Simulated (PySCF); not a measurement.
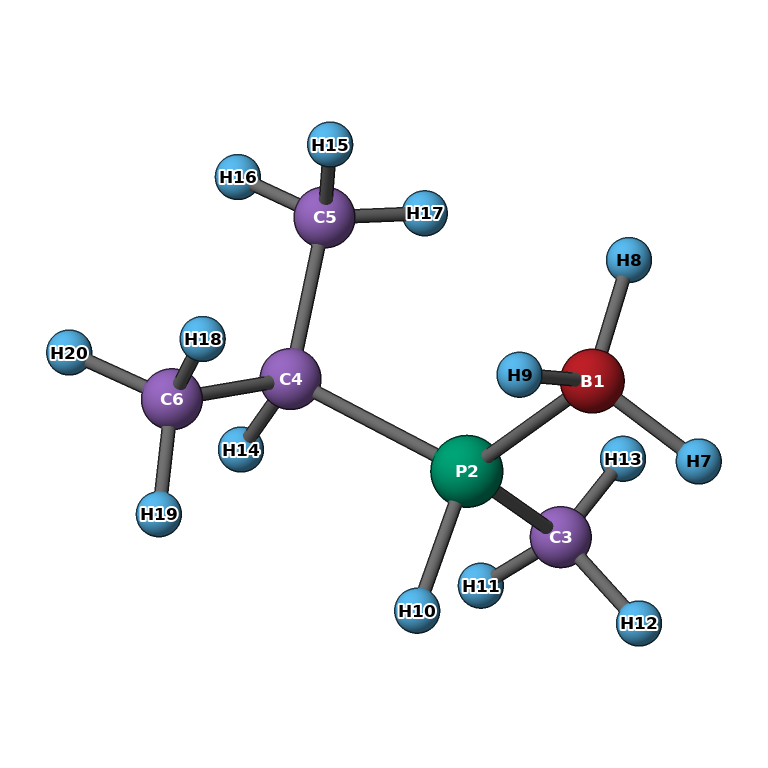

The questions are on isotropic NMR shieldings of the C atoms. Geometry: a frame of a GFN2-xTB molecular-dynamics simulation, not a minimum. Level of theory: GIAO PBE0/pcSseg-1 NMR shielding, non-relativistic, gas phase (PySCF 2.14.0).

Which C atom is the most shielded (lowest chemical shift)?

C3 (174.9 ppm).

Which C atom is the least shielded (highest chemical shift)?

C4 (149.9 ppm).

How wide is the range of C shifts?

25.0 ppm.

Give the isotropic NMR shieldings of the C atoms atom by atom.

```tsv
atom	σ (ppm)
C3	174.9
C4	149.9
C5	172.2
C6	165.3
```

Timing: the PBE0/pcSseg-1 NMR shielding run behind this (20 atoms in its input) took 68 s on one thread (processor not recorded).
